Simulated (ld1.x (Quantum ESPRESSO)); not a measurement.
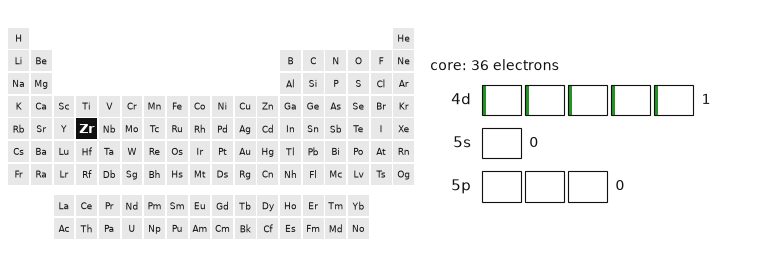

Left, the place of zirconium in the periodic table; right, the valence shells of the reference configuration: a box for each of the 2l + 1 orbitals, shaded by the share of the shell that is filled, with the electron count at the right.

# Pseudopotential generation for Zr (part 1 of 2)

System: zirconium (Zr, Z = 40), core [Kr], reference valence 4d1 5s0 5p0 (an ion of charge +3), valence charge 4.
Method: TM potential, LDA (PZ), scalar-relativistic, made with ld1.x (Quantum ESPRESSO) 7.5.

Input:
```
 &input
   title='Zr', zed=40., rel=1, dft='PZ', iswitch=3,
   config='[Kr] 4d1 5s0 5p0',
   nld=3, rlderiv=3.65, eminld=-4.0, emaxld=5.0, deld=0.02
 /
 &inputp
   pseudotype=2, tm=.true., lloc=2,
   nlcc=.false.,
   file_pseudopw='Zr.UPF', file_wfcaegen='ae.wfc', file_wfcncgen='nc.wfc', file_beta='beta', file_chi='chi'
 /
3
5S  1  0   0.00   0.00  2.85  2.85  0.0
5P  2  1   0.00   0.00  3.35  3.35  0.0
4D  3  2   1.00   0.00  1.90  1.90  0.0
 &test
   configts(1)='4d1 5s0 5p0'
 /
```

Input of the test run:
```
 &input
   title='Zr', zed=40., rel=1, dft='PZ', iswitch=2,
   config='[Kr] 4d1 5s0 5p0'
 /
 &test
   file_pseudo='Zr.UPF', nconf=10,
   configts(1)='4d1 5s0 5p0',
   configts(2)='4d2 5s2 5p0',
   configts(3)='4d2 5s1 5p0',
   configts(4)='4d2 5s0 5p0',
   configts(5)='4d3 5s1 5p0',
   configts(6)='4d2 5s1 5p1',
   configts(7)='4d2 5s1.5 5p0',
   configts(8)='4d3 5s0 5p0',
   configts(9)='4d1 5s0 5p0', lsdts(9)=1,
   configts(10)='4d2 5s2 5p0', lsdts(10)=1
 /
```

Hardware: 1 CPU thread, shared host.

Run as:
```bash
ld1.x < Zr.in > Zr.out
```

Log:
```
     Program LD1 v.7.5
     --------------------------- All-electron run ----------------------------

     Zr
     scalar relativistic calculation

     atomic number is 40.00
     dft =PZ   lsd =0 sic =0 latt =0  beta=0.20 tr2=1.0E-14
     Exchange-correlation= PZ
                           (   1   1   0   0   0   0   0)
     mesh =1225 r(mesh) = 100.59681 a.u. xmin = -7.00 dx = 0.01250
     1 Ry =  13.60569312 eV, c = 137.03599908

     n l     nl                  e(Ry)          e(Ha)          e(eV)
     1 0     1S 1( 2.00)     -1310.2665      -655.1333    -17827.0840
     2 0     2S 1( 2.00)      -183.3656       -91.6828     -2494.8168
     2 1     2P 1( 6.00)      -163.8700       -81.9350     -2229.5653
     3 0     3S 1( 2.00)       -31.7142       -15.8571      -431.4937
     3 1     3P 1( 6.00)       -25.3638       -12.6819      -345.0923
     4 0     4S 1( 2.00)        -6.0003        -3.0001       -81.6380
     4 1     4P 1( 6.00)        -4.3577        -2.1789       -59.2900
     3 2     3D 1(10.00)       -14.9063        -7.4531      -202.8100
     4 2     4D 1( 1.00)        -2.0857        -1.0429       -28.3780
     5 0     5S 1( 0.00)        -1.7919        -0.8960       -24.3804
     5 1     5P 1( 0.00)        -1.3891        -0.6946       -18.8997

     final scf error:  1.2E-15 reached in  28 iterations

     Etot =   -7186.001826 Ry,   -3593.000913 Ha,  -97770.535626 eV

     Ekin =    7386.754749 Ry,    3693.377375 Ha,  100501.918296 eV
     Encl =  -17236.123944 Ry,   -8618.061972 Ha, -234509.413009 eV
     Eh   =    2881.697973 Ry,    1440.848986 Ha,   39207.498290 eV
     Exc  =    -218.330604 Ry,    -109.165302 Ha,   -2970.539203 eV

     normalization and overlap integrals

     s(1S/1S) =  1.000000  <r> =   0.0371  <r2> =    0.0019  r(max) =   0.0241
     s(2S/2S) =  1.000000  <r> =   0.1628  <r2> =    0.0312  r(max) =   0.1368
     s(2P/2P) =  1.000000  <r> =   0.1418  <r2> =    0.0246  r(max) =   0.1093
     s(3S/3S) =  1.000000  <r> =   0.4593  <r2> =    0.2420  r(max) =   0.4111
     s(3P/3P) =  1.000000  <r> =   0.4627  <r2> =    0.2496  r(max) =   0.4010
     s(4S/4S) =  1.000000  <r> =   1.2009  <r2> =    1.6336  r(max) =   1.0764
     s(4P/4P) =  1.000000  <r> =   1.3406  <r2> =    2.0535  r(max) =   1.1748
     s(3D/3D) =  1.000000  <r> =   0.4526  <r2> =    0.2479  r(max) =   0.3451
     s(4D/4D) =  1.000000  <r> =   1.8321  <r2> =    3.9238  r(max) =   1.5085
     s(5S/5S) =  1.000000  <r> =   2.8825  <r2> =    9.2929  r(max) =   2.6475
     s(5P/5P) =  1.000000  <r> =   3.3346  <r2> =   12.4736  r(max) =   3.0760

     ------------------------ End of All-electron run ------------------------

     --------------------- Generating NC pseudopotential ---------------------

      Generating local pot.: lloc=2, matching radius rcloc =   1.9000

      Wfc   5S  rcut= 2.818  Using Troullier-Martins method

      Wfc   5P  rcut= 3.357  Using Troullier-Martins method

     ------------------- End of pseudopotential generation -------------------

     --------------------------- All-electron run ----------------------------

     Zr
     scalar relativistic calculation

     atomic number is 40.00
     dft =PZ   lsd =0 sic =0 latt =0  beta=0.20 tr2=1.0E-14
     Exchange-correlation= PZ
                           (   1   1   0   0   0   0   0)
     mesh =1225 r(mesh) = 100.59681 a.u. xmin = -7.00 dx = 0.01250
     1 Ry =  13.60569312 eV, c = 137.03599908

     n l     nl                  e(Ry)          e(Ha)          e(eV)
     1 0     1S 1( 2.00)     -1310.2665      -655.1333    -17827.0840
     2 0     2S 1( 2.00)      -183.3656       -91.6828     -2494.8168
     2 1     2P 1( 6.00)      -163.8700       -81.9350     -2229.5653
     3 0     3S 1( 2.00)       -31.7142       -15.8571      -431.4937
     3 1     3P 1( 6.00)       -25.3638       -12.6819      -345.0923
     4 0     4S 1( 2.00)        -6.0003        -3.0001       -81.6380
     4 1     4P 1( 6.00)        -4.3577        -2.1789       -59.2900
     3 2     3D 1(10.00)       -14.9063        -7.4531      -202.8100
     4 2     4D 1( 1.00)        -2.0857        -1.0429       -28.3780
     5 0     5S 1( 0.00)        -1.7919        -0.8960       -24.3804
     5 1     5P 1( 0.00)        -1.3891        -0.6946       -18.8997

     final scf error:  1.2E-15 reached in  28 iterations

     Etot =   -7186.001826 Ry,   -3593.000913 Ha,  -97770.535626 eV

     Ekin =    7386.754749 Ry,    3693.377375 Ha,  100501.918296 eV
     Encl =  -17236.123944 Ry,   -8618.061972 Ha, -234509.413009 eV
     Eh   =    2881.697973 Ry,    1440.848986 Ha,   39207.498290 eV
     Exc  =    -218.330604 Ry,    -109.165302 Ha,   -2970.539203 eV

     normalization and overlap integrals

     s(1S/1S) =  1.000000  <r> =   0.0371  <r2> =    0.0019  r(max) =   0.0241
     s(2S/2S) =  1.000000  <r> =   0.1628  <r2> =    0.0312  r(max) =   0.1368
     s(2P/2P) =  1.000000  <r> =   0.1418  <r2> =    0.0246  r(max) =   0.1093
     s(3S/3S) =  1.000000  <r> =   0.4593  <r2> =    0.2420  r(max) =   0.4111
     s(3P/3P) =  1.000000  <r> =   0.4627  <r2> =    0.2496  r(max) =   0.4010
     s(4S/4S) =  1.000000  <r> =   1.2009  <r2> =    1.6336  r(max) =   1.0764
     s(4P/4P) =  1.000000  <r> =   1.3406  <r2> =    2.0535  r(max) =   1.1748
     s(3D/3D) =  1.000000  <r> =   0.4526  <r2> =    0.2479  r(max) =   0.3451
     s(4D/4D) =  1.000000  <r> =   1.8321  <r2> =    3.9238  r(max) =   1.5085
     s(5S/5S) =  1.000000  <r> =   2.8825  <r2> =    9.2929  r(max) =   2.6475
     s(5P/5P) =  1.000000  <r> =   3.3346  <r2> =   12.4736  r(max) =   3.0760

     ------------------------ End of All-electron run ------------------------

     Computing logarithmic derivative in   3.64148
     Computing logarithmic derivative in   3.64148
     Computing the partial wave expansion
     R is outside the sphere for l=    0 j= 0.00
     R is outside the sphere for l=    1 j= 0.00
       no projector for channel:   2

     ---------------------- Testing the pseudopotential ----------------------

     Zr
     scalar relativistic calculation

     atomic number is 40.00   valence charge is  4.00
     dft =PZ   lsd =0 sic =0 latt =0  beta=0.20 tr2=1.0E-14
     mesh =1225 r(mesh) = 100.59681 xmin = -7.00 dx = 0.01250

     n l     nl             e AE (Ry)        e PS (Ry)    De AE-PS (Ry)
     3 2     4D   1( 1.00)       -2.08574       -2.08575        0.00000
     1 0     5S   1( 0.00)       -1.79193       -1.79193        0.00000
     2 1     5P   1( 0.00)       -1.38910       -1.38910        0.00000

     eps = 2.7E-15  iter =  5

     Etot =   -7186.001826 Ry,   -3593.000913 Ha,  -97770.535626 eV
     Etotps =    -2.450845 Ry,      -1.225422 Ha,     -33.345440 eV

     Ekin =       3.597883 Ry,       1.798942 Ha,      48.951694 eV
     Encl =      -6.123315 Ry,      -3.061657 Ha,     -83.311941 eV
     Ehrt =       0.490647 Ry,       0.245324 Ha,       6.675596 eV
     Ecxc =      -0.416060 Ry,      -0.208030 Ha,      -5.660789 eV

     ---------------------- End of pseudopotential test ----------------------
```

Output of the test run (extracts):
```
     ---------------------- Testing the pseudopotential ----------------------

     Zr
     scalar relativistic calculation

     atomic number is 40.00   valence charge is  4.00
     dft =PZ   lsd =0 sic =0 latt =0  beta=0.20 tr2=1.0E-14
     mesh =1225 r(mesh) = 100.59681 xmin = -7.00 dx = 0.01250

     n l     nl             e AE (Ry)        e PS (Ry)    De AE-PS (Ry)
     3 2     4D   1( 1.00)       -2.08574       -2.08575        0.00000
     1 0     5S   1( 0.00)       -1.79193       -1.79193        0.00000
     2 1     5P   1( 0.00)       -1.38910       -1.38910        0.00000

     eps = 2.7E-15  iter =  5

     Etot =   -7186.001826 Ry,   -3593.000913 Ha,  -97770.535626 eV
     Etotps =    -2.450845 Ry,      -1.225422 Ha,     -33.345440 eV

     Ekin =       3.597883 Ry,       1.798942 Ha,      48.951694 eV
     Encl =      -6.123315 Ry,      -3.061657 Ha,     -83.311941 eV
     Ehrt =       0.490647 Ry,       0.245324 Ha,       6.675596 eV
     Ecxc =      -0.416060 Ry,      -0.208030 Ha,      -5.660789 eV

     ---------------------- End of pseudopotential test ----------------------

     ---------------------- Testing the pseudopotential ----------------------

     Zr
     scalar relativistic calculation

     atomic number is 40.00   valence charge is  4.00
     dft =PZ   lsd =0 sic =0 latt =0  beta=0.20 tr2=1.0E-14
     mesh =1225 r(mesh) = 100.59681 xmin = -7.00 dx = 0.01250

     n l     nl             e AE (Ry)        e PS (Ry)    De AE-PS (Ry)
     3 2     4D   1( 2.00)       -0.27465       -0.28979        0.01514  !
     1 0     5S   1( 2.00)       -0.33776       -0.35243        0.01468  !
     2 1     5P   1( 0.00)       -0.11395       -0.11233       -0.00163

     eps = 6.4E-15  iter =  9

     Etot =   -7189.192687 Ry,   -3594.596343 Ha,  -97813.949498 eV
     Etotps =    -5.699350 Ry,      -2.849675 Ha,     -77.543612 eV
     dEtot_ae =      -3.190861 Ry
     dEtot_ps =      -3.248506 Ry,   Delta E=       0.057645 Ry

     Ekin =       5.814233 Ry,       2.907116 Ha,      79.106667 eV
     Encl =     -15.432717 Ry,      -7.716359 Ha,    -209.972814 eV
     Ehrt =       4.904853 Ry,       2.452427 Ha,      66.733929 eV
     Ecxc =      -1.623526 Ry,      -0.811763 Ha,     -22.089194 eV
     Epseu=       0.637807 Ry,       0.318903 Ha,       8.677801 eV

     ---------------------- End of pseudopotential test ----------------------

     ---------------------- Testing the pseudopotential ----------------------

     Zr
     scalar relativistic calculation

     atomic number is 40.00   valence charge is  4.00
     dft =PZ   lsd =0 sic =0 latt =0  beta=0.20 tr2=1.0E-14
     mesh =1225 r(mesh) = 100.59681 xmin = -7.00 dx = 0.01250

     n l     nl             e AE (Ry)        e PS (Ry)    De AE-PS (Ry)
     3 2     4D   1( 2.00)       -0.74879       -0.77303        0.02424  !
     1 0     5S   1( 1.00)       -0.75141       -0.77317        0.02176  !
     2 1     5P   1( 0.00)       -0.47326       -0.48164        0.00837  !

     eps = 1.3E-15  iter =  9

     Etot =   -7188.652329 Ry,   -3594.326165 Ha,  -97806.597558 eV
     Etotps =    -5.140263 Ry,      -2.570131 Ha,     -69.936841 eV
     dEtot_ae =      -2.650503 Ry
     dEtot_ps =      -2.689418 Ry,   Delta E=       0.038915 Ry

     Ekin =       6.061067 Ry,       3.030533 Ha,      82.465013 eV
     Encl =     -13.526119 Ry,      -6.763059 Ha,    -184.032222 eV
     Ehrt =       3.208870 Ry,       1.604435 Ha,      43.658901 eV
     Ecxc =      -1.283832 Ry,      -0.641916 Ha,     -17.467420 eV
     Epseu=       0.399751 Ry,       0.199875 Ha,       5.438887 eV

     ---------------------- End of pseudopotential test ----------------------

     ---------------------- Testing the pseudopotential ----------------------

     Zr
     scalar relativistic calculation

     atomic number is 40.00   valence charge is  4.00
     dft =PZ   lsd =0 sic =0 latt =0  beta=0.20 tr2=1.0E-14
     mesh =1225 r(mesh) = 100.59681 xmin = -7.00 dx = 0.01250

     n l     nl             e AE (Ry)        e PS (Ry)    De AE-PS (Ry)
     3 2     4D   1( 2.00)       -1.28719       -1.31222        0.02503  !
     1 0     5S   1( 0.00)       -1.19612       -1.21532        0.01920  !
     2 1     5P   1( 0.00)       -0.86332       -0.87583        0.01251  !

     eps = 5.6E-15  iter = 11

     Etot =   -7187.679100 Ry,   -3593.839550 Ha,  -97793.356098 eV
     Etotps =    -4.145035 Ry,      -2.072517 Ha,     -56.396074 eV
     dEtot_ae =      -1.677274 Ry
     dEtot_ps =      -1.694190 Ry,   Delta E=       0.016917 Ry

     Ekin =       6.297575 Ry,       3.148787 Ha,      85.682869 eV
     Encl =     -11.302048 Ry,      -5.651024 Ha,    -153.772194 eV
     Ehrt =       1.807546 Ry,       0.903773 Ha,      24.592913 eV
     Ecxc =      -0.948108 Ry,      -0.474054 Ha,     -12.899662 eV

     ---------------------- End of pseudopotential test ----------------------

     ---------------------- Testing the pseudopotential ----------------------

     Zr
     scalar relativistic calculation

     atomic number is 40.00   valence charge is  4.00
     dft =PZ   lsd =0 sic =0 latt =0  beta=0.20 tr2=1.0E-14
     mesh =1225 r(mesh) = 100.59681 xmin = -7.00 dx = 0.01250

     n l     nl             e AE (Ry)        e PS (Ry)    De AE-PS (Ry)
     3 2     4D   1( 3.00)       -0.18285       -0.19437        0.01152  !
     1 0     5S   1( 1.00)       -0.29660       -0.30896        0.01236  !
     2 1     5P   1( 0.00)       -0.09365       -0.08639       -0.00726  !

     eps = 9.3E-16  iter =  9

     Etot =   -7189.102683 Ry,   -3594.551342 Ha,  -97812.724938 eV
     Etotps =    -5.609292 Ry,      -2.804646 Ha,     -76.318299 eV
     dEtot_ae =      -3.100857 Ry
     dEtot_ps =      -3.158447 Ry,   Delta E=       0.057590 Ry

     Ekin =       7.441224 Ry,       3.720612 Ha,     101.243016 eV
     Encl =     -16.844165 Ry,      -8.422082 Ha,    -229.176535 eV
     Ehrt =       5.239092 Ry,       2.619546 Ha,      71.281475 eV
     Ecxc =      -1.726339 Ry,      -0.863169 Ha,     -23.488034 eV
     Epseu=       0.280896 Ry,       0.140448 Ha,       3.821779 eV

     ---------------------- End of pseudopotential test ----------------------
```

(Continued in part 2.) Outcome of the run: generated, with a ghost state.

Time and hardware: the run behind this took 1.9 s of wall time on one thread (processor not recorded).
